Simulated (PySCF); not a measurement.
## Run report: C2HF2O2 (charge −1), geometry relaxation

The run: geometry relaxation of C2HF2O2, charge −1, SMILES O=C([O-])C(F)F. Method and program: B3LYP/pcSseg-1 tight geometry optimisation and Hessian, gas phase (PySCF 2.14.0).

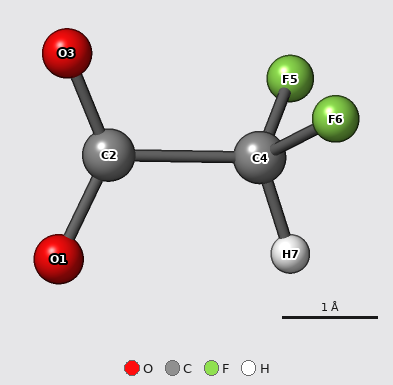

The starting structure (ball-and-stick view, seen at a tilt; atoms are numbered from 1 in the order of the input). Bond lengths as drawn: C–C 1.63 Å, C–F 1.37 Å, C–H 1.10 Å and C–O 1.22 to 1.23 Å.

**Input**
```
{"job": {"xc": "B3LYP", "basis": "pcSseg-1", "grid": 2, "temperatures": [298.15, 300], "kind": "geom"}, "charge": -1, "multiplicity": 1}
O      1.461068     0.782925    -0.883489
C      0.996859    -0.052576    -0.109575
O      1.513158    -0.934380     0.561398
C     -0.623056     0.078006     0.016640
F     -1.285192    -1.036124    -0.436301
F     -1.054438     0.246102     1.308560
H     -0.995063     0.935665    -0.565544
```

The first line tells a small driver script what to run in PySCF; the rest is the geometry in Å.

Machine: 1 CPU thread, shared host.

Command:
```bash
OMP_NUM_THREADS=1 python <driver script> task.json out
```

**The program's output**
```
step   0  E = -11618.6853110 eV  max force = 1.76117
step   1  E = -11618.7485566 eV  max force = 0.86602
step   2  E = -11618.7567876 eV  max force = 0.16633
step   3  E = -11618.7575949 eV  max force = 0.03129
step   4  E = -11618.7577398 eV  max force = 0.02422
step   5  E = -11618.7578482 eV  max force = 0.07018
step   6  E = -11618.7578391 eV  max force = 0.11133
step   7  E = -11618.7582473 eV  max force = 0.04874
step   8  E = -11618.7582807 eV  max force = 0.13047
step   9  E = -11618.7588526 eV  max force = 0.09087
step  10  E = -11618.7594774 eV  max force = 0.05985
step  11  E = -11618.7594338 eV  max force = 0.20364
step  12  E = -11618.7597050 eV  max force = 0.11670
step  13  E = -11618.7599738 eV  max force = 0.04054
step  14  E = -11618.7601941 eV  max force = 0.04904
step  15  E = -11618.7603492 eV  max force = 0.11040
step  16  E = -11618.7605497 eV  max force = 0.05117
step  17  E = -11618.7607291 eV  max force = 0.01673
step  18  E = -11618.7607895 eV  max force = 0.03721
step  19  E = -11618.7608188 eV  max force = 0.01174
step  20  E = -11618.7608253 eV  max force = 0.00187
step  21  E = -11618.7608259 eV  max force = 0.00150
step  22  E = -11618.7608260 eV  max force = 0.00029
step  23  E = -11618.7608260 eV  max force = 0.00029
harmonic wavenumbers (cm-1): 29.2 241.8 286.7 409.5 558.8 706.7 797.1 910.7 1013.6 1091.1 1302.1 1359.4 1389.8 1756.4 3046.4
```

**Trajectory as extended XYZ (Å, eV, eV/Å), 24 frames, from step=0 to step=23**
```
7
Properties=species:S:1:pos:R:3:forces:R:3 step=0 energy=-11618.68531
O     1.4611    0.7829   -0.8835    0.4903   0.9789  -0.9139
C     0.9969   -0.0526   -0.1096   -1.7612   0.1518   0.1492
O     1.5132   -0.9344    0.5614    0.4832  -1.0992   0.8494
C    -0.6231    0.0780    0.0166    0.9096   0.4520  -0.4371
F    -1.2852   -1.0361   -0.4363   -0.1347  -0.5190  -0.2521
F    -1.0544    0.2461    1.3086   -0.0211   0.0881   0.5702
H    -0.9951    0.9357   -0.5655    0.0340  -0.0526   0.0342
7
Properties=species:S:1:pos:R:3:forces:R:3 step=1 energy=-11618.74856
O     1.4533    0.7645   -0.9222   -0.2595  -0.1467   0.1592
C     0.9358   -0.0435   -0.1074    0.8660   0.0052  -0.0955
O     1.4572   -0.9258    0.6074   -0.2262   0.1630  -0.1280
C    -0.5949    0.0947    0.0060   -0.2822  -0.0498   0.1059
F    -1.2328   -1.0422   -0.4698   -0.0663  -0.0063  -0.0582
F    -1.0040    0.2211    1.3245   -0.0604   0.0573   0.0045
H    -1.0013    0.9508   -0.5469    0.0285  -0.0227   0.0121
7
Properties=species:S:1:pos:R:3:forces:R:3 step=2 energy=-11618.75679
O     1.4523    0.8005   -0.8868    0.0481   0.0027   0.0035
C     0.9590   -0.0457   -0.1075   -0.1663  -0.0368   0.0305
O     1.4693   -0.9571    0.5682    0.0150   0.0348  -0.0125
C    -0.6018    0.0875    0.0100    0.0855  -0.0275  -0.0333
F    -1.2496   -1.0553   -0.4440    0.0213   0.0335   0.0346
F    -1.0219    0.2588    1.3212    0.0191  -0.0251  -0.0187
H    -0.9940    0.9309   -0.5693   -0.0227   0.0184  -0.0041
7
Properties=species:S:1:pos:R:3:forces:R:3 step=3 energy=-11618.75759
O     1.4529    0.7868   -0.9002    0.0083   0.0058  -0.0104
C     0.9552   -0.0456   -0.1082   -0.0313   0.0032   0.0003
O     1.4671   -0.9429    0.5847    0.0054  -0.0098   0.0044
C    -0.6003    0.0883    0.0077    0.0123   0.0098   0.0100
F    -1.2490   -1.0490   -0.4542    0.0059  -0.0066  -0.0064
F    -1.0155    0.2435    1.3220   -0.0044  -0.0002   0.0025
H    -0.9970    0.9384   -0.5601    0.0039  -0.0022  -0.0006
7
Properties=species:S:1:pos:R:3:forces:R:3 step=4 energy=-11618.75774
O     1.4496    0.7710   -0.9190   -0.0154  -0.0242   0.0147
C     0.9541   -0.0455   -0.1082    0.0232   0.0172   0.0096
O     1.4689   -0.9299    0.5999   -0.0039   0.0093  -0.0132
C    -0.5995    0.0904    0.0106   -0.0068   0.0040  -0.0001
F    -1.2451   -1.0426   -0.4675   -0.0041  -0.0001  -0.0039
F    -1.0197    0.2296    1.3250    0.0061  -0.0029  -0.0097
H    -0.9949    0.9466   -0.5491    0.0008  -0.0033   0.0025
7
Properties=species:S:1:pos:R:3:forces:R:3 step=5 energy=-11618.75785
O     1.4454    0.7514   -0.9418   -0.0402  -0.0702   0.0631
C     0.9541   -0.0453   -0.1076    0.0573   0.0189   0.0000
O     1.4723   -0.9126    0.6198   -0.0168   0.0491  -0.0477
C    -0.5992    0.0920    0.0130   -0.0088   0.0026   0.0038
F    -1.2440   -1.0340   -0.4844    0.0011   0.0140   0.0028
F    -1.0229    0.2117    1.3282    0.0084  -0.0058  -0.0279
H    -0.9924    0.9565   -0.5355   -0.0011  -0.0087   0.0059
7
Properties=species:S:1:pos:R:3:forces:R:3 step=6 energy=-11618.75784
O     1.4369    0.7259   -0.9682   -0.0365  -0.0561   0.1074
C     0.9537   -0.0431   -0.1029    0.0699  -0.0429  -0.1113
O     1.4786   -0.8928    0.6403   -0.0246   0.0787  -0.0180
C    -0.5987    0.0946    0.0172   -0.0034  -0.0300  -0.0098
F    -1.2423   -1.0234   -0.5053    0.0271   0.0510   0.0310
F    -1.0276    0.1915    1.3308   -0.0179  -0.0085  -0.0048
H    -0.9874    0.9671   -0.5204   -0.0147   0.0079   0.0056
7
Properties=species:S:1:pos:R:3:forces:R:3 step=7 energy=-11618.75825
O     1.4381    0.7258   -0.9672   -0.0148  -0.0339   0.0477
C     0.9546   -0.0447   -0.1051    0.0273  -0.0178  -0.0279
O     1.4789   -0.8914    0.6414   -0.0169   0.0487  -0.0248
C    -0.5988    0.0942    0.0164    0.0018  -0.0167  -0.0042
F    -1.2431   -1.0227   -0.5046    0.0111   0.0236   0.0106
F    -1.0276    0.1908    1.3306   -0.0049  -0.0045  -0.0069
H    -0.9888    0.9675   -0.5197   -0.0036   0.0004   0.0054
7
Properties=species:S:1:pos:R:3:forces:R:3 step=8 energy=-11618.75828
O     1.4320    0.6942   -1.0003   -0.0607  -0.1257   0.1264
C     0.9552   -0.0462   -0.1064    0.0875   0.0128   0.0295
O     1.4855   -0.8623    0.6721   -0.0521   0.1192  -0.1305
C    -0.5983    0.0962    0.0195   -0.0104  -0.0032  -0.0013
F    -1.2420   -1.0079   -0.5297    0.0064   0.0286   0.0082
F    -1.0332    0.1626    1.3344    0.0200  -0.0043  -0.0500
H    -0.9859    0.9830   -0.4979    0.0094  -0.0274   0.0176
7
Properties=species:S:1:pos:R:3:forces:R:3 step=9 energy=-11618.75885
O     1.4296    0.6851   -1.0042    0.0122   0.0087  -0.0485
C     0.9555   -0.0471   -0.1068   -0.0134   0.0075   0.0909
O     1.4887   -0.8530    0.6770   -0.0073  -0.0026  -0.0225
C    -0.5981    0.0958    0.0197   -0.0062   0.0265   0.0015
F    -1.2432   -1.0029   -0.5346   -0.0132  -0.0248  -0.0219
F    -1.0344    0.1563    1.3334    0.0151  -0.0022  -0.0049
H    -0.9848    0.9855   -0.4927    0.0128  -0.0132   0.0053
7
Properties=species:S:1:pos:R:3:forces:R:3 step=10 energy=-11618.75948
O     1.4209    0.6520   -1.0347   -0.0154  -0.0436   0.0362
C     0.9558   -0.0469   -0.1046    0.0201   0.0045   0.0351
O     1.4961   -0.8244    0.7035   -0.0241   0.0483  -0.0599
C    -0.5976    0.0983    0.0234    0.0028  -0.0001   0.0028
F    -1.2419   -0.9880   -0.5596   -0.0012   0.0062  -0.0024
F    -1.0394    0.1296    1.3359    0.0092  -0.0019  -0.0212
H    -0.9805    0.9990   -0.4722    0.0086  -0.0134   0.0093
7
Properties=species:S:1:pos:R:3:forces:R:3 step=11 energy=-11618.75943
O     1.4091    0.6098   -1.0713   -0.0735  -0.1287   0.2036
C     0.9555   -0.0464   -0.1013    0.1027   0.0018  -0.0827
O     1.5058   -0.7875    0.7351   -0.0510   0.1197  -0.1168
C    -0.5967    0.1009    0.0282   -0.0057  -0.0283  -0.0085
F    -1.2406   -0.9688   -0.5906    0.0227   0.0549   0.0348
F    -1.0460    0.0965    1.3381    0.0058  -0.0030  -0.0461
H    -0.9738    1.0151   -0.4464   -0.0011  -0.0163   0.0157
7
Properties=species:S:1:pos:R:3:forces:R:3 step=12 energy=-11618.75971
O     1.4133    0.6292   -1.0519   -0.0071   0.0037   0.0305
C     0.9548   -0.0452   -0.1006   -0.0069   0.0029  -0.1167
O     1.5008   -0.8053    0.7169    0.0258  -0.0200   0.0654
C    -0.5971    0.0999    0.0262    0.0115  -0.0323  -0.0037
F    -1.2407   -0.9781   -0.5757    0.0129   0.0246   0.0163
F    -1.0421    0.1133    1.3361   -0.0200  -0.0036   0.0133
H    -0.9757    1.0060   -0.4595   -0.0162   0.0247  -0.0051
7
Properties=species:S:1:pos:R:3:forces:R:3 step=13 energy=-11618.75997
O     1.4135    0.6253   -1.0554    0.0001  -0.0129   0.0004
C     0.9555   -0.0473   -0.1035    0.0164  -0.0141   0.0405
O     1.5026   -0.7996    0.7231   -0.0190   0.0303  -0.0395
C    -0.5970    0.0990    0.0255   -0.0023   0.0054   0.0054
F    -1.2426   -0.9753   -0.5785    0.0009   0.0030  -0.0033
F    -1.0424    0.1087    1.3363    0.0001  -0.0030  -0.0076
H    -0.9761    1.0088   -0.4558    0.0037  -0.0087   0.0040
7
Properties=species:S:1:pos:R:3:forces:R:3 step=14 energy=-11618.76019
O     1.4091    0.6074   -1.0700   -0.0198  -0.0370   0.0490
C     0.9556   -0.0472   -0.1025    0.0312  -0.0020  -0.0023
O     1.5065   -0.7842    0.7354   -0.0189   0.0402  -0.0427
C    -0.5967    0.1003    0.0275   -0.0019  -0.0067   0.0010
F    -1.2415   -0.9671   -0.5908    0.0035   0.0139   0.0044
F    -1.0458    0.0951    1.3370    0.0034  -0.0012  -0.0155
H    -0.9740    1.0153   -0.4450    0.0025  -0.0072   0.0060
7
Properties=species:S:1:pos:R:3:forces:R:3 step=15 energy=-11618.76035
O     1.4011    0.5786   -1.0920   -0.0370  -0.0650   0.1104
C     0.9558   -0.0476   -0.1010    0.0570  -0.0047  -0.0437
O     1.5138   -0.7580    0.7554   -0.0299   0.0650  -0.0666
C    -0.5962    0.1014    0.0302   -0.0045  -0.0154  -0.0051
F    -1.2418   -0.9534   -0.6107    0.0138   0.0308   0.0202
F    -1.0500    0.0731    1.3375    0.0019  -0.0019  -0.0235
H    -0.9694    1.0255   -0.4277   -0.0013  -0.0088   0.0083
7
Properties=species:S:1:pos:R:3:forces:R:3 step=16 energy=-11618.76055
O     1.4006    0.5759   -1.0925   -0.0198  -0.0251   0.0512
C     0.9558   -0.0477   -0.1008    0.0171   0.0065  -0.0490
O     1.5142   -0.7557    0.7555   -0.0005   0.0147  -0.0021
C    -0.5961    0.1015    0.0305    0.0000  -0.0132  -0.0048
F    -1.2413   -0.9520   -0.6116    0.0054   0.0151   0.0090
F    -1.0506    0.0717    1.3371    0.0005  -0.0009  -0.0070
H    -0.9693    1.0258   -0.4263   -0.0027   0.0028   0.0029
7
Properties=species:S:1:pos:R:3:forces:R:3 step=17 energy=-11618.76073
O     1.3960    0.5575   -1.1046   -0.0058  -0.0091   0.0167
C     0.9560   -0.0487   -0.1009    0.0074  -0.0003  -0.0119
O     1.5189   -0.7379    0.7678   -0.0034   0.0095  -0.0063
C    -0.5959    0.1017    0.0314    0.0021  -0.0077   0.0003
F    -1.2424   -0.9428   -0.6235    0.0015   0.0067   0.0030
F    -1.0527    0.0577    1.3366   -0.0009  -0.0001  -0.0033
H    -0.9668    1.0320   -0.4151   -0.0009   0.0009   0.0015
7
Properties=species:S:1:pos:R:3:forces:R:3 step=18 energy=-11618.76079
O     1.3904    0.5352   -1.1197   -0.0123  -0.0211   0.0372
C     0.9563   -0.0495   -0.1006    0.0231  -0.0037  -0.0037
O     1.5246   -0.7169    0.7821   -0.0144   0.0243  -0.0311
C    -0.5954    0.1020    0.0331   -0.0061  -0.0010  -0.0031
F    -1.2430   -0.9317   -0.6379    0.0033   0.0079   0.0051
F    -1.0560    0.0410    1.3363    0.0045   0.0002  -0.0085
H    -0.9635    1.0394   -0.4016    0.0019  -0.0067   0.0040
7
Properties=species:S:1:pos:R:3:forces:R:3 step=19 energy=-11618.76082
O     1.3901    0.5341   -1.1195    0.0040   0.0026  -0.0079
C     0.9563   -0.0497   -0.1007   -0.0002  -0.0063   0.0117
O     1.5250   -0.7152    0.7825   -0.0029   0.0031  -0.0054
C    -0.5955    0.1017    0.0329   -0.0023   0.0057  -0.0003
F    -1.2438   -0.9309   -0.6385    0.0008  -0.0015  -0.0005
F    -1.0557    0.0403    1.3359   -0.0002  -0.0015   0.0016
H    -0.9631    1.0395   -0.4009    0.0008  -0.0021   0.0007
7
Properties=species:S:1:pos:R:3:forces:R:3 step=20 energy=-11618.76083
O     1.3891    0.5288   -1.1229    0.0000  -0.0003  -0.0001
C     0.9564   -0.0498   -0.1005   -0.0010   0.0004   0.0015
O     1.5259   -0.7106    0.7855    0.0002   0.0008  -0.0016
C    -0.5954    0.1021    0.0333    0.0019  -0.0012   0.0016
F    -1.2434   -0.9284   -0.6416   -0.0012  -0.0003  -0.0003
F    -1.0563    0.0365    1.3359    0.0001   0.0005  -0.0014
H    -0.9628    1.0411   -0.3979    0.0001   0.0001   0.0003
7
Properties=species:S:1:pos:R:3:forces:R:3 step=21 energy=-11618.76083
O     1.3885    0.5270   -1.1241   -0.0007  -0.0007   0.0015
C     0.9563   -0.0499   -0.1004    0.0015  -0.0007  -0.0010
O     1.5265   -0.7088    0.7866   -0.0007   0.0010  -0.0011
C    -0.5954    0.1020    0.0334   -0.0009   0.0003  -0.0007
F    -1.2436   -0.9275   -0.6429    0.0005   0.0004   0.0007
F    -1.0567    0.0351    1.3358    0.0004  -0.0002   0.0003
H    -0.9623    1.0417   -0.3967   -0.0001  -0.0002   0.0003
7
Properties=species:S:1:pos:R:3:forces:R:3 step=22 energy=-11618.76083
O     1.3885    0.5269   -1.1241   -0.0002   0.0000  -0.0001
C     0.9564   -0.0499   -0.1004    0.0001  -0.0001  -0.0002
O     1.5265   -0.7087    0.7866    0.0001   0.0001  -0.0003
C    -0.5954    0.1020    0.0334    0.0000   0.0000   0.0001
F    -1.2436   -0.9275   -0.6429   -0.0001   0.0000   0.0002
F    -1.0566    0.0351    1.3358    0.0002   0.0000   0.0001
H    -0.9624    1.0417   -0.3967    0.0000  -0.0001   0.0001
7
Properties=species:S:1:pos:R:3:forces:R:3 step=23 energy=-11618.76083
O     1.3885    0.5269   -1.1241   -0.0002   0.0000  -0.0001
C     0.9564   -0.0499   -0.1004    0.0001  -0.0001  -0.0002
O     1.5265   -0.7087    0.7866    0.0001   0.0001  -0.0003
C    -0.5954    0.1020    0.0334    0.0000   0.0000   0.0001
F    -1.2436   -0.9275   -0.6429   -0.0001   0.0000   0.0002
F    -1.0566    0.0351    1.3358    0.0002   0.0000   0.0001
H    -0.9624    1.0417   -0.3967    0.0000  -0.0001   0.0001
```

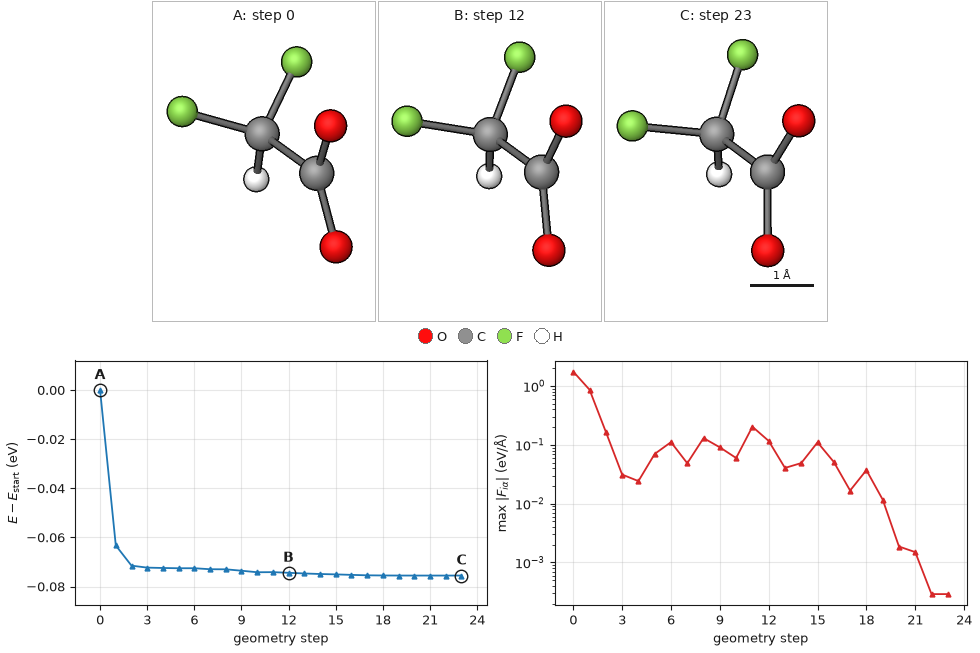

Frames of the relaxation (ball-and-stick view, seen at an oblique angle) above the curves, on which the letters mark them (steps are counted from 0).

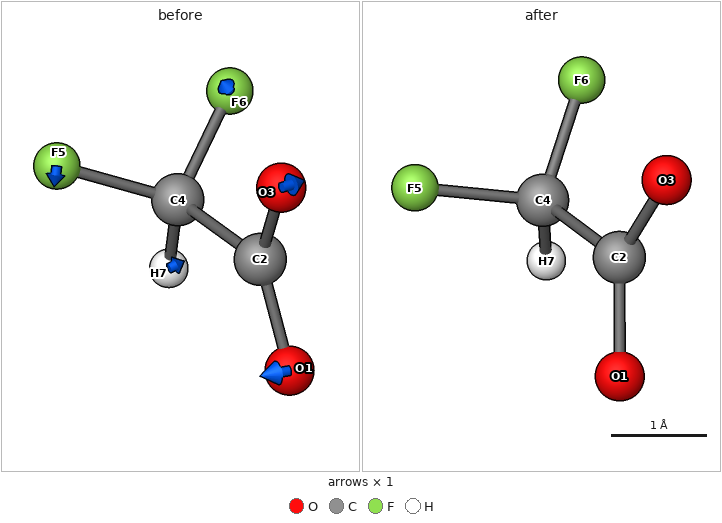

Before (left) and after (right) the relaxation, at one scale (ball-and-stick view, seen at an oblique angle). The blue arrows give the displacements, at true length. The atom that moves furthest after the best rigid fit is O1 (0.36 Å). By element the largest moves are O 0.36 Å, F 0.23 Å, H 0.20 Å, C 0.04 Å. Among the contacts that change: C2–C4 1.630 → 1.565 Å, O1–C2 1.230 → 1.252 Å, C2–O3 1.222 → 1.243 Å, C4–F5 1.373 → 1.392 Å. Among the angles that change: C2–C4–F5 112.9° → 110.4°. The energy falls by 0.076 eV in 23 geometry steps. The largest force component goes from 1.8 to 0.00029 eV/Å. (Atoms are counted from 1 in the order of the input.)

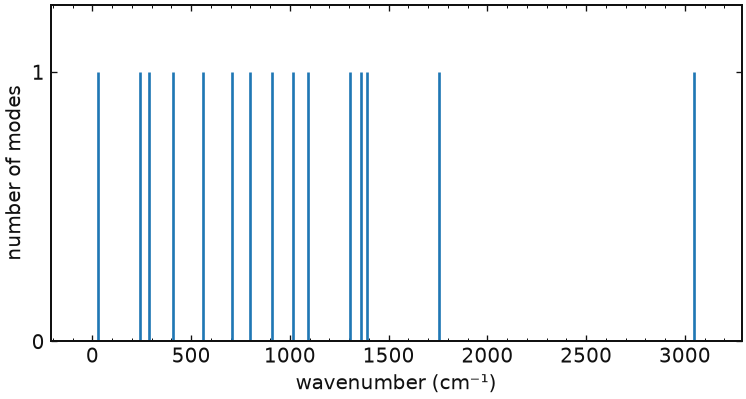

Harmonic vibrational wavenumbers from the force constants; neighbouring modes closer than 14 cm⁻¹ are counted in one stick. 15 modes from 29 to 3046 cm⁻¹, none imaginary.

**Key numbers**

```tsv
quantity	value
outcome	converged
wavenumbers, lowest and highest	29 and 3046 cm⁻¹
wall time	5.6 min
peak memory	0.6 GiB
```

Hardware: one thread of Intel Xeon Platinum 8488C. The machine was shared with other jobs.
